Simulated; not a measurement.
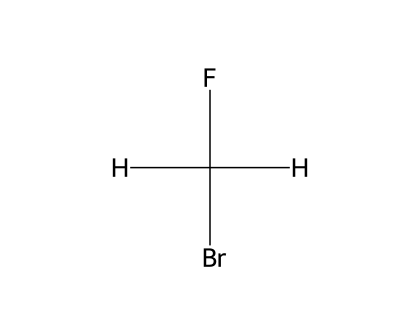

The drawing above gives the connectivity. The computed structure is the end point of a PBE-D4/def2-SVP optimisation. No frequency run is at hand to confirm it as a minimum.

What does the molecule look like in three dimensions?

Formula CH₂BrF. As SMILES it reads `FCBr`. Among its groups: C–F bond, C–Br bond. This geometry has Cs symmetry. Coordination: 1 C tetrahedral.

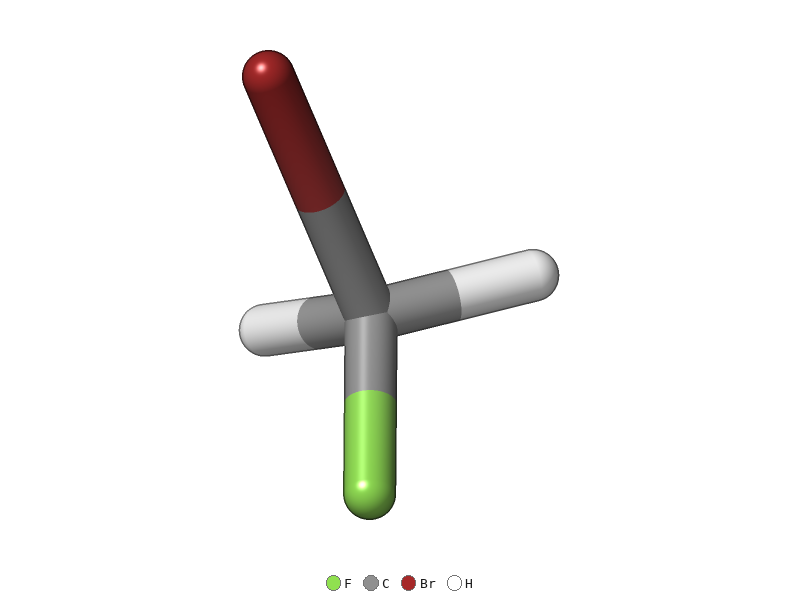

The run behind this (5 atoms in its input) took 2.8 s of wall time on 2 threads (processor not recorded). The program was a development build.
